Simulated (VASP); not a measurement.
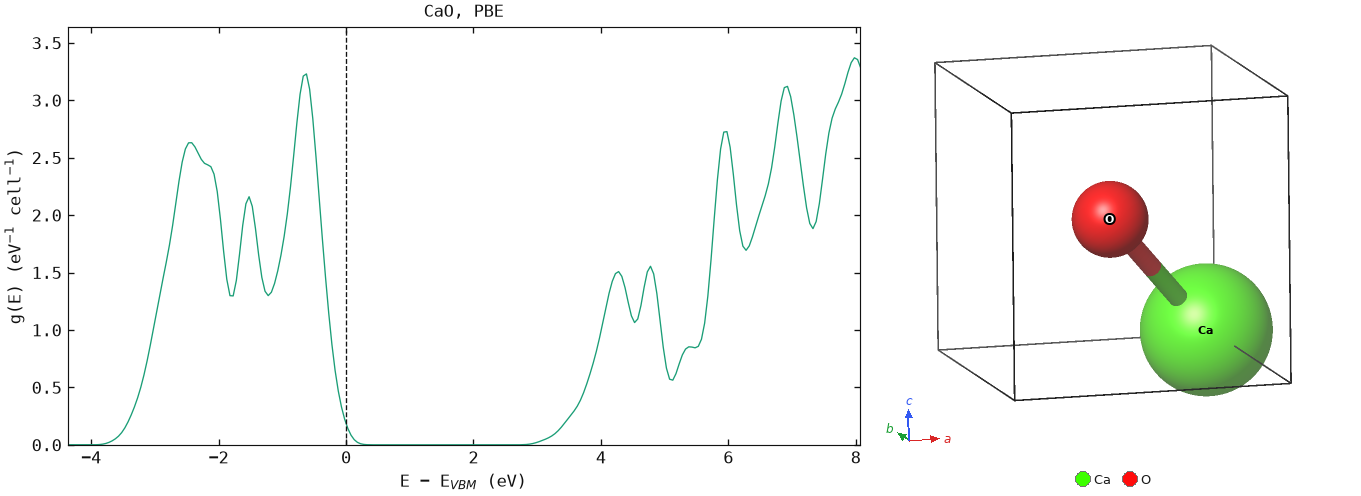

Density of states, beside the structure. Energies are counted from the top of the valence band. The curve is built from the levels of the k mesh with Gaussians 0.3 eV wide, which also blur the band edges.

The VASP input:

INCAR:
```
ENCUT = 520.000000
SIGMA = 0.020000
EDIFF = 1.00e-07
GGA = PE
PREC = Accurate
IBRION = -1
ISIF = 2
ISMEAR = -1
NBANDS = 15
NELM = 120
NSW = 0
LASPH = .TRUE.
LCHARG = .FALSE.
LWAVE = .FALSE.
LREAL = .FALSE.
```

KPOINTS:
```
KPOINTS created by Atomic Simulation Environment
0
Gamma
8 8 8
0 0 0
```

POSCAR:
```
Ca O
 1.0000000000000000
     2.9573999999999998   -0.0620000000000000   -0.0171000000000000
    -0.0620000000000000    2.9331000000000000    0.0012000000000000
    -0.0171000000000000    0.0012000000000000    2.9218000000000002
 Ca  O
   1   1
Cartesian
  2.8230437299999993  2.7637753400000000  2.7890278099999999
  1.4164413199999999  1.5324949299999999  1.4496027800000002
```

System: CaO, space group P1, 2 atoms in the cell, CsCl type, strained and displaced.

VASP 6.6.1; DFT, PBE, plane waves, PAW, 8×8×8 k mesh, 520 eV cutoff, Fermi-Dirac smearing of 0.02 eV.

### Metal or insulator, going by the density of states?

There is a gap; over the k points computed it is 3.07 eV (indirect; the smallest direct gap is 3.33 eV).

### Where is the tallest peak of the filled states in the window?

Within the window shown, the tallest peak of the filled states lies 0.6 eV under the valence-band top, at about 3.2 states per eV and cell.

The atoms aren't at rest in this cell (largest force 0.3 eV/Å), so the relaxed material can differ.
